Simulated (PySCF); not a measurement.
```yaml
atoms:
  - { symbol: N, position_ang: [-1.5988, 2.3326, -0.3114] }
  - { symbol: C, position_ang: [-1.9263, 1.2341, -0.4359] }
  - { symbol: Si, position_ang: [-2.5695, -0.4867, -0.3976] }
  - { symbol: S, position_ang: [-1.1489, -2.0340, 0.0176] }
  - { symbol: Si, position_ang: [0.2692, -1.1076, 1.3535] }
  - { symbol: O, position_ang: [1.1003, -0.0056, 0.5425] }
  - { symbol: Si, position_ang: [1.9595, 0.7537, -0.6219] }
  - { symbol: H, position_ang: [-3.2756, -0.8457, -1.6118] }
  - { symbol: H, position_ang: [1.1265, -2.2115, 1.7360] }
  - { symbol: H, position_ang: [-0.4629, -0.4062, 2.3910] }
  - { symbol: H, position_ang: [2.1664, -0.2108, -1.7025] }
  - { symbol: H, position_ang: [3.2130, 1.0983, 0.0418] }
  - { symbol: H, position_ang: [1.1428, 1.8899, -1.0189] }
```

Geometry: GFN2-xTB.

All numbers below come from UKS B3LYP, pcH-1 on C H N O S Si, non-relativistic, mean-field spin-orbit, GIAO in PySCF 2.14.0, density-fitted response routines.

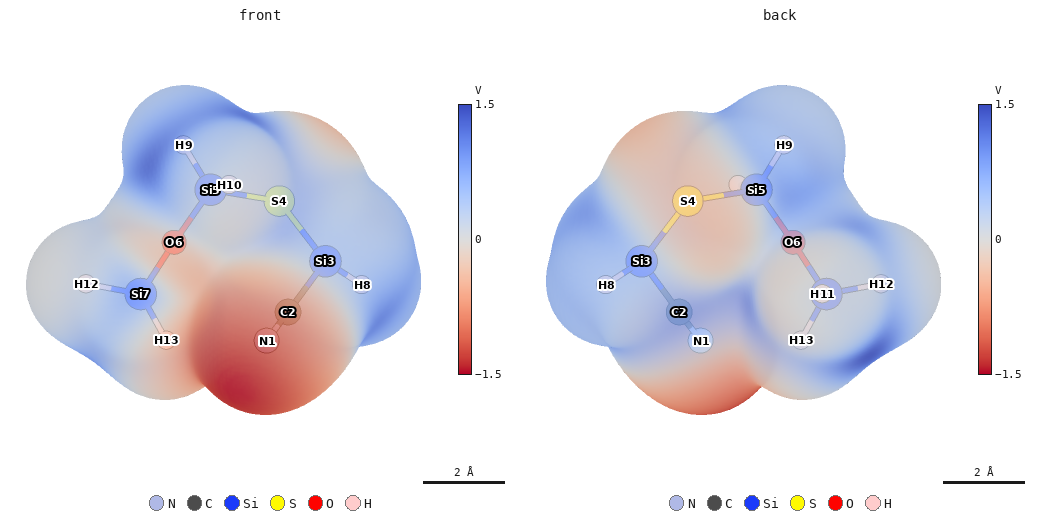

CH6NOSSi3 (SMILES N#C[SiH]S[SiH2]O[SiH3]) (doublet). The electrostatic potential painted on the density surface at 0.001 e/bohr³, seen from the front and from behind; red is negative and blue positive.

Where is the surface potential most negative and most positive?

The most negative region (about −1.5 V) lies over N1, the most positive (about +1.3 V) over Si5 and Si7. N1 is a likely acceptor of a hydrogen bond.

Cost: the PySCF run behind this (13 atoms in its input) needed 3.3 min of wall time on one thread of Intel Xeon at 2.5 GHz, with a peak memory of 0.97 GiB. The host was shared with other jobs.
